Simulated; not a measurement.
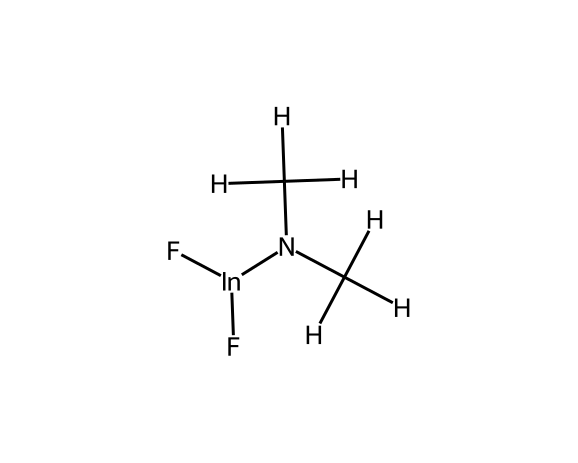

A structural formula.

> Give its SMILES.

C[N](C)[In]([F])[F]

> What is the molecular formula?

C2H6F2InN.

> An optimisation with PBE0-D4/def2-TZVP gave a structure of which point group?

Cs. Other conformers may differ.

More results for the same structure follow; atom numbers are the same in all pictures, views and colours differ. The computed structure is the end point of a PBE0-D4/def2-TZVP optimisation.

Vibrations

Harmonic vibrations computed with RKS PBE0-D4/def2-TZVP, core potentials on In at a stationary point of the same level.

> List the wavenumbers.

30 modes: 55, 70, 85, 118, 132, 228, 241, 260, 297, 530, 604, 605, 1004, 1091, 1119, 1148, 1236, 1290, 1445, 1467, 1468, 1476, 1499, 1515, 2980, 2983, 3023, 3032, 3116, 3117 cm⁻¹.

Dipole moment

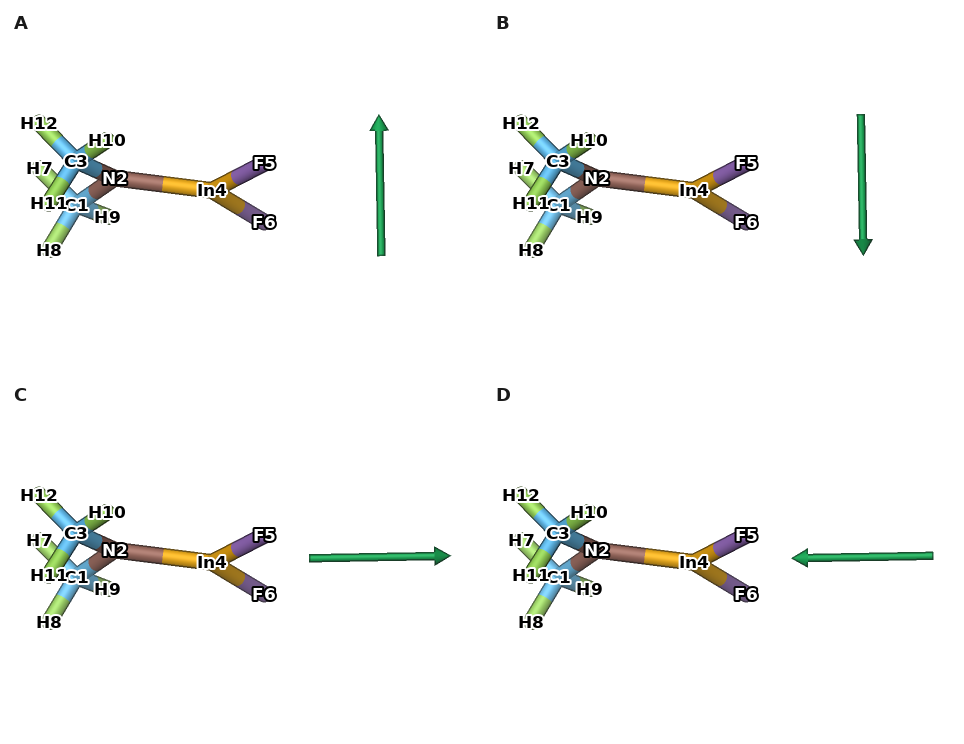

The same molecule four times, each with an arrow. Method: RKS PBE0-D4/def2-TZVP, core potentials on In.

> Which arrow points along the dipole moment, from the negative to the positive end?

D. The dipole moment is 3.88 D; it points from the side of F5, F6 to the side of H7, H12 (the outermost atoms at the two ends).

Electronic properties

Method: RKS r2SCANh-D4/def2-TZVPP, core potentials on In.

> Estimate the HOMO energy (Kohn–Sham orbital).

−6.30 eV.

> What is the LUMO energy (Kohn–Sham orbital)?

−2.55 eV.

> What is the dispersion correction?

−6.2 kJ/mol.

Charges

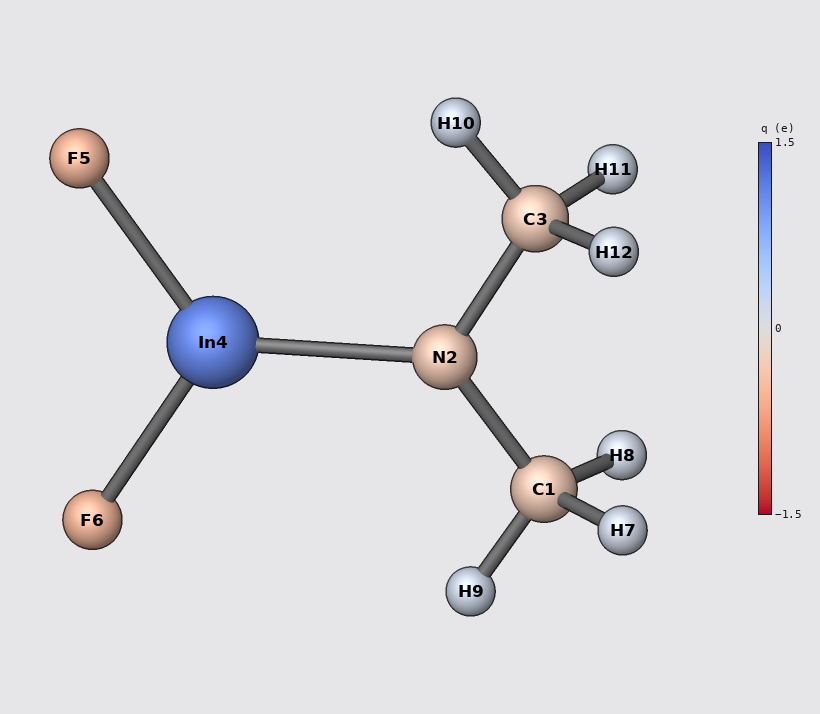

Atoms are coloured by their Mulliken charges. Level of theory: RKS PBE0-D4/def2-TZVP, core potentials on In.

> Which atom carries the highest charge (most positive or least negative)?

In4 (1.05 e).

> And the lowest?

F5, F6 (−0.47 e).

Give the Mulliken charges atom by atom.

| atom | value (e) |
| --- | --- |
| C1 | −0.29 |
| N2 | −0.30 |
| C3 | −0.29 |
| In4 | 1.05 |
| F5 | −0.47 |
| F6 | −0.47 |
| H7 | 0.12 |
| H8 | 0.12 |
| H9 | 0.15 |
| H10 | 0.14 |
| H11 | 0.12 |
| H12 | 0.12 |

Mulliken values depend strongly on the basis set and can even reverse the polarity of a bond.

Wall-clock times with 12 atoms in the input: r2SCANh-D4/def2-TZVPP single point, 9.5 s; PBE0-D4/def2-TZVP relaxation, 84 s; PBE0-D4/def2-TZVP vibrational analysis, 5.4 min. They ran on 4 threads of Arm Neoverse V2. Launch command: `dft run in.yaml --threads 4 --pin off --events-out ev --progress --plain --max-ram 11315MiB`. The times give a sense of scale, and aren't a controlled comparison. The hosts were shared with other jobs. The program was a development build.
